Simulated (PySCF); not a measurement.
```xyz
17

Cu   -0.7119   -0.2772   -1.3667
N    -0.1320   -0.3719    0.4620
C    -0.7659   -1.1742    1.3319
C    -0.3910   -1.2741    2.6653
C     0.6822   -0.5119    3.1214
C     1.3397    0.3212    2.2192
C     0.9025    0.3609    0.9015
H    -1.6032   -1.7535    0.9356
H    -0.9388   -1.9420    3.3319
H     1.0012   -0.5669    4.1646
H     2.1860    0.9376    2.5268
H     1.3931    0.9998    0.1631
S    -1.4222   -0.2586   -3.3803
C    -0.5280    1.1529   -4.1181
H    -0.7756    2.1085   -3.6309
H    -0.8290    1.2295   -5.1743
H     0.5645    1.0191   -4.0927
```

Geometry: PBE0-D3(BJ)/def2-SVP.

All numbers below come from CAM-B3LYP/def2-SVPD, SCF density, gas phase (PySCF 2.14.0).

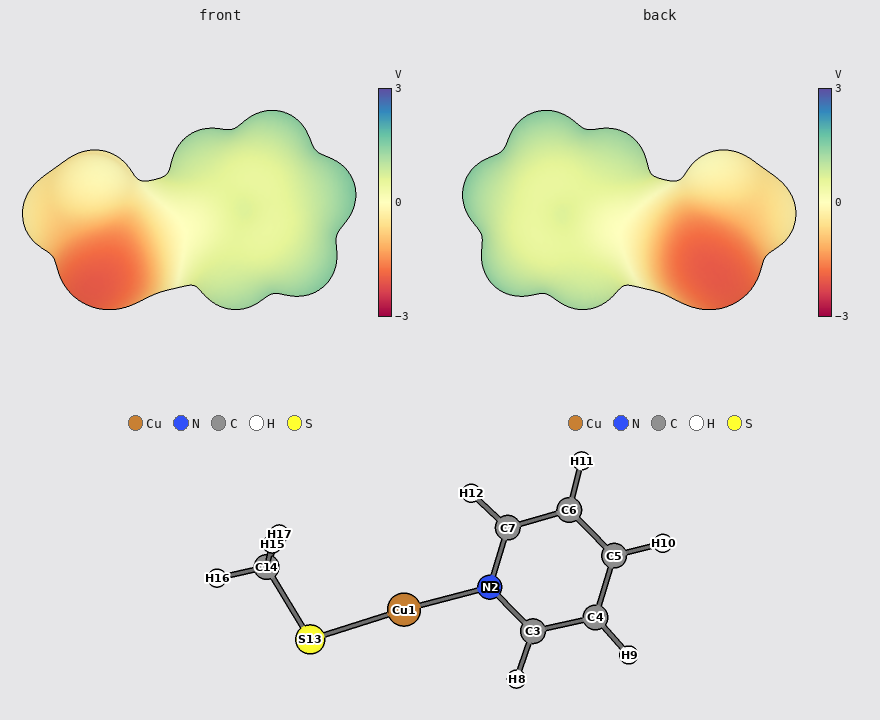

C$_{6}$H$_{8}$CuNS (Cu(py)(SMe)). The molecular electrostatic potential painted on the density surface at 0.001 e/bohr³, seen from the front and from behind; red is negative and blue positive. The bare structure is drawn below in the same view.

Where is the surface potential most negative and most positive?

Answer. The most negative region (about −2.0 V) lies over S13, the most positive (about +1.5 V) over H10 and H11.

Timing: the TDDFT CAM-B3LYP/def2-SVPD run behind this (17 atoms in its input) took 95 s on 2 threads of Intel Xeon Platinum 8259CL, with a peak memory of 1.8 GiB. The host was shared, so the time is rough.
